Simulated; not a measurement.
Single-point calculation, with input and output: WS₂

The run: single-point calculation of WS₂ (slab, 3 atoms in the cell). Method and program: DFT PBE+D3(BJ), scalar-relativistic, plane waves, PAW, PAW set soft_1, no spin polarisation.

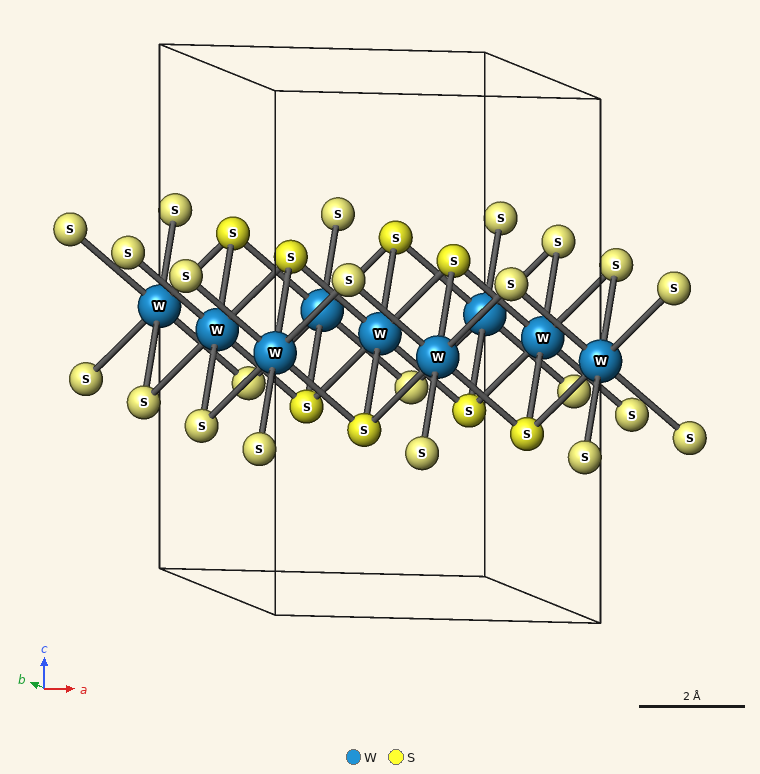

Figure 1. The structure as given in the input (ball-and-stick view of the 2 × 2 repeat of the cell, with the vacuum cut short, seen slightly off an axis; neighbours outside the cell are drawn fainter). An atom can appear more than once, as a periodic image. Near neighbours in the periodic cell (some may lie outside the picture): W has 6 S at 2.43 Å; S has 3 W at 2.43 Å.

## Input
```yaml
crystal:
  lattice:
    - [3.1686763787, 0.0, 0.0]
    - [-1.5843381894, 2.7441542403, 0.0]
    - [0.0, 0.0, 18.6857336998]
  atoms:
    - { symbol: W, position: [0.0, 0.0, 0.2993121351] }
    - { symbol: S, position: [0.3333333333, 0.6666666667, 0.3845572144] }
    - { symbol: S, position: [0.6666666667, 0.3333333333, 0.2140670559] }
basis:
  ecutwfc: 420
kpoints:
  mp_grid: { grid: [9, 9, 1] }
hamiltonian:
  xc: pbe
  pseudopotentials: { kind: paw, paw: { folder: soft_1 } }
  dispersion: d3bj
scf:
  occupations: { method: gaussian, width: 0.1 }
output:
  forces: true
  eigenvalues: true
efield:
  axis: 3
  dipole_correction: true
  ramp_width: 0.04
```

Hardware: 1 thread of Arm Neoverse V2, 24 GiB of memory available, shared host.

Run as:
```bash
dft run input.yaml --threads 1 --pin off --max-ram 3072MiB --backend cpu --events-out ev --progress --plain --runs-dir out
```

## Output
```
Engine: dft, aarch64-unknown-linux-gnu
Pseudopotentials: kind: paw
Pseudopotential: W, paw, valence charge 14, recommended cutoff 420 eV (normal), [file]
Pseudopotential: S, paw, valence charge 6, recommended cutoff 420 eV (normal), [file]
Functional definition: PBE
  parameter kappa = 0.804
  parameter beta = 0.06672455060314922
  exchange = pbe_x(kappa = kappa, mu = beta*pi^2/3)
  correlation = pbe_c(beta = beta)
Crystal: 3 atoms, lattice volume = 162.479 Å³
Basis set: ecut = 420 eV, 3171 PW (Γ), exchange–correlation on 48×48×250 points (8 copies of the dense FFT grid, shifted against one another)
Bands: 17, of which v1, the nominal top of the filled ones, is band 13 counted from 1 (12 counted from 0)
Symmetry: 6 space group operations
k-points: 12 of 81 (time reversal used)
Non-local potential: W, projectors of the file, l = 0: 3, l = 1: 2, l = 2: 2, l = 3: 1
Non-local potential: S, projectors of the file, l = 0: 2, l = 1: 2, l = 2: 1
PAW form: soft (Blöchl's): semilocal exchange-correlation on the pseudo side does not see the compensation charge
PAW one-centre angular grid: W, 590 points (default); XC on 64 Gauss nodes
PAW one-centre angular grid: S, 110 points (default); XC on 64 Gauss nodes
Initial density: superposition of atomic densities (neutral atoms: chi_scale 0, normalization atom)
Initial wavefunctions: pseudopotential atomic-orbital guess
Functional: x = pbe(κ = 0.804, μ = 0.2195149727645171), c = pbe(β = 0.06672455060314922)
SCF iter   1: F=—  HF=-12192.981281 eV  |F-HF|=—  |Δ(HF+E_count)|=         —  Δρ=2.70e-2  dr2=1.42e0  ethr=3.10e-3  p=0.000 e·Å  D=2.23e-7 V/Å  ΔV_dip=-0.00 eV  dr2_dipole=6.11e-8  V_vac-E_F(+/−)=5.92/5.92 eV  ⟨swp⟩=10.9  Hψ=1608  notcnv=0
efield: sawtooth ramp at fractional position 0.7793 (placed from the atoms, in the widest stretch of the axis that holds none; the zero of the levels goes with the place), width 0.0400; the density the first Hamiltonian is built on has a dipole p = 0.000 e·Å; the dipole correction subtracts the counter field D = 2.23e-7 V/Å, which shifts the + side's vacuum level by -0.00 eV against the − side's; the planar-averaged density in the ramp window peaks in size at 5.1e-7 e/Å³
preconditioner: auto → LDOS  [insulator: Δε(μ)=0.198 eV  Ē_g=8.869 eV  σ=0.100 eV  W_gap=0.83  n_scr=10 (ndim 8)  ℏωp=12.4 eV  f_vac=0.630  D(μ)=0.90/eV (n_scr^D=4)  ε∞_Penn≈2.9  β→1.0]
SCF iter   2: F=—  HF=-12192.758180 eV  |F-HF|=—  |Δ(HF+E_count)|=   2.23e-1  Δρ=1.58e-2  dr2=5.69e-1  ethr=3.10e-3  p=0.001 e·Å  D=9.24e-4 V/Å  ΔV_dip=-0.02 eV  dr2_dipole=1.47e-5  V_vac-E_F(+/−)=4.39/4.41 eV  ⟨swp⟩=3.8  Hψ=659  notcnv=0  defer=1
SCF iter   3: F=—  HF=-12192.569550 eV  |F-HF|=—  |Δ(HF+E_count)|=   1.89e-1  Δρ=2.52e-3  dr2=3.68e-2  ethr=2.19e-3  p=-0.000 e·Å  D=-4.59e-4 V/Å  ΔV_dip=0.01 eV  dr2_dipole=2.95e-6  V_vac-E_F(+/−)=5.17/5.16 eV  ⟨swp⟩=3.9  Hψ=520  notcnv=0  defer=1
SCF iter   4: F=—  HF=-12192.562145 eV  |F-HF|=—  |Δ(HF+E_count)|=   7.41e-3  Δρ=1.42e-3  dr2=9.57e-3  ethr=1.41e-4  p=0.000 e·Å  D=1.09e-4 V/Å  ΔV_dip=-0.00 eV  dr2_dipole=2.37e-7  V_vac-E_F(+/−)=4.93/4.93 eV  ⟨swp⟩=2.1  Hψ=357  notcnv=0  defer=1
SCF iter   5: F=—  HF=-12192.560850 eV  |F-HF|=—  |Δ(HF+E_count)|=   1.29e-3  Δρ=2.25e-4  dr2=1.04e-4  ethr=3.68e-5  p=0.000 e·Å  D=2.41e-5 V/Å  ΔV_dip=-0.00 eV  dr2_dipole=8.46e-9  V_vac-E_F(+/−)=4.95/4.95 eV  ⟨swp⟩=2.4  Hψ=289  notcnv=0  defer=1
SCF iter   6: F=—  HF=-12192.560863 eV  |F-HF|=—  |Δ(HF+E_count)|=   1.25e-5  Δρ=4.65e-5  dr2=2.95e-6  ethr=4.02e-7  p=-0.000 e·Å  D=-8.44e-6 V/Å  ΔV_dip=0.00 eV  dr2_dipole=3.76e-10  V_vac-E_F(+/−)=4.95/4.95 eV  ⟨swp⟩=2.7  Hψ=401  notcnv=0  defer=1
SCF iter   7: F=—  HF=-12192.560799 eV  |F-HF|=—  |Δ(HF+E_count)|=   6.36e-5  Δρ=6.05e-6  dr2=3.72e-8  ethr=3.85e-10  p=0.000 e·Å  D=7.96e-6 V/Å  ΔV_dip=-0.00 eV  dr2_dipole=4.09e-10  V_vac-E_F(+/−)=4.95/4.95 eV  ⟨swp⟩=8.5  Hψ=1383  notcnv=0
SCF iter   8: F=-12192.560799 eV  HF=-12192.560799 eV  |F-HF|=1.30e-9  |Δ(HF+E_count)|=   6.35e-8  Δρ=1.15e-6  dr2=2.96e-9  ethr=1.43e-10  p=-0.000 e·Å  D=-4.85e-6 V/Å  ΔV_dip=0.00 eV  dr2_dipole=1.36e-10  V_vac-E_F(+/−)=4.95/4.95 eV  ⟨swp⟩=3.0  Hψ=817  notcnv=0
SCF 1 converged in 8 iterations: F = -12192.560799 eV  dr2 = 2.96e-9
  greatest PAW one-centre occupation: 0.999 electrons in one spin orbital (limit 2), on the W atom at site 0 (counted from 0), in its partial waves of l = 0
```

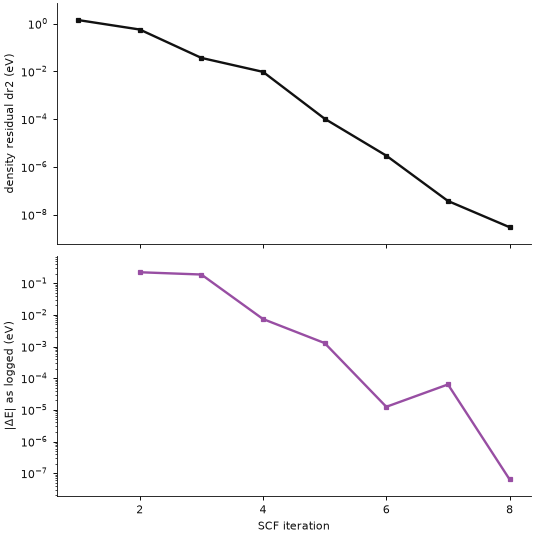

Figure 2. Convergence of the self-consistent field: density residual dr2 and size of the energy change against the SCF iteration. The residual falls at every step.

```
SCF converged after 8 iterations
Free energy (F): -12192.560799 eV
Harris-Foulkes:  -12192.560799 eV  (|F-HF|=1.30e-9)
Internal energy: -12192.558224 eV  (E = F + TS)
E sigma→0 (E₀):  -12192.559512 eV
Entropy (-TS):   -0.002575 eV (-0.858 meV/atom)
Fermi energy:    0.551632 eV
Dipole field:    D = 0.000013 V/Å  (p = 0.000011 e·Å, saw-weighted, corrected)
Work function:   Φ+ = 4.9517 eV   Φ− = 4.9520 eV
Levels:          The Fermi level and band energies are counted from a zero that moves with the ramp; work functions are not
--- Per-component energies (eV) ---
  E_band       = -479.472539
  E_kinetic    = 633.560211
  E_local      = -14266.909046  (includes V_loc(G=0)·N_el)
  E_nonlocal   = 43.915348
  E_hartree    = 6843.883765
  E_xc         = -445.277070
  E_vxc        = -396.525653  (∫ρ·V_xc dr)
  E_paw        = -9794.704376  (= ΣΔE_a)
  E_vpaw       = -181.281489  (= ΣTr[D̂ρ^β])
  E_aug_tail   = 0.000155  (compensation charges beyond the density's cutoff)
  E_efield     = 0.000000  (sawtooth field / dipole correction)
  E_vefield    = 0.000000  (∫n·V_field dr)
  E_ewald      = 4793.897631
  E_disp       = -0.924841  (pairwise vdW)
  E_smearing   = -0.002575  (= −TS)
  E_closure    = 0.000000  (closes the sum)
  Σ components = -12192.560799   (vs F -12192.560799, Δ=0.00e0)
--- Forces (eV/Å), atoms counted from 1 ---
  atom   1  W      0.00000000     0.00000000     0.00001342
  atom   2  S      0.00000000     0.00000000     0.00701653
  atom   3  S      0.00000000    -0.00000000    -0.00704503
  max |Σ_I F_I| component: 1.51e-5 eV/Å
--- Band table (eV; the first three rows and the last of 12) ---
  k-point 0: bands = ["-74.2610", "-38.4174", "-38.4003", "-38.4003", "-14.9229", "-13.4380", "-6.5804", "-3.4454", "-3.4454", "-2.7028", "-0.3825", "-0.1201", "-0.1201", "0.1989", "0.1989", "4.0652", "4.0652"]
  k-point 1: bands = ["-74.2589", "-38.4417", "-38.4099", "-38.4099", "-14.7075", "-13.3766", "-6.3128", "-4.1623", "-3.3309", "-2.2177", "-1.5144", "-0.9171", "-0.3856", "0.7413", "0.9748", "3.5273", "4.0067"]
  k-point 2: bands = ["-74.2537", "-38.5452", "-38.4343", "-38.3908", "-14.1192", "-13.2070", "-5.6556", "-4.8728", "-3.5859", "-3.2035", "-1.9405", "-1.4576", "-0.8044", "1.1580", "1.5494", "3.3664", "4.0770"]
  k-point 11: bands = ["-74.2409", "-38.6414", "-38.6414", "-38.3449", "-12.4609", "-12.4609", "-5.5437", "-5.3897", "-5.3897", "-3.5727", "-3.5727", "-3.4830", "1.2657", "1.2657", "1.6616", "4.3460", "4.3460"]
```

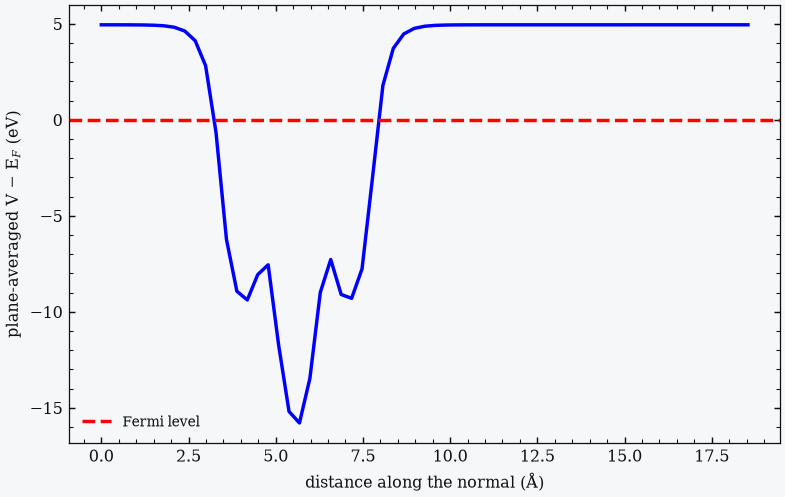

Figure 3. Plane average of the electrostatic potential energy of an electron across the cell, from the Fermi level. The vacuum level lies 4.95 eV above the Fermi level.

## Results in brief

```json
{"quantity": "outcome", "value": "converged"}
{"quantity": "electrons treated", "value": "26"}
{"quantity": "free energy", "value": "−12192.5608 eV"}
{"quantity": "work function, top face", "value": "4.95 eV"}
{"quantity": "work function, bottom face", "value": "4.95 eV"}
{"quantity": "Fermi energy", "value": "0.552 eV"}
{"quantity": "gap on the k-point mesh", "value": "none (metallic)"}
{"quantity": "work function (upper face)", "value": "4.95 eV"}
{"quantity": "largest force (length of the vector)", "value": "0.007 eV/Å"}
{"quantity": "wall time", "value": "3.5 s"}
{"quantity": "peak memory", "value": "0.33 GiB"}
```

Spin–orbit coupling is left out, which matters for W.
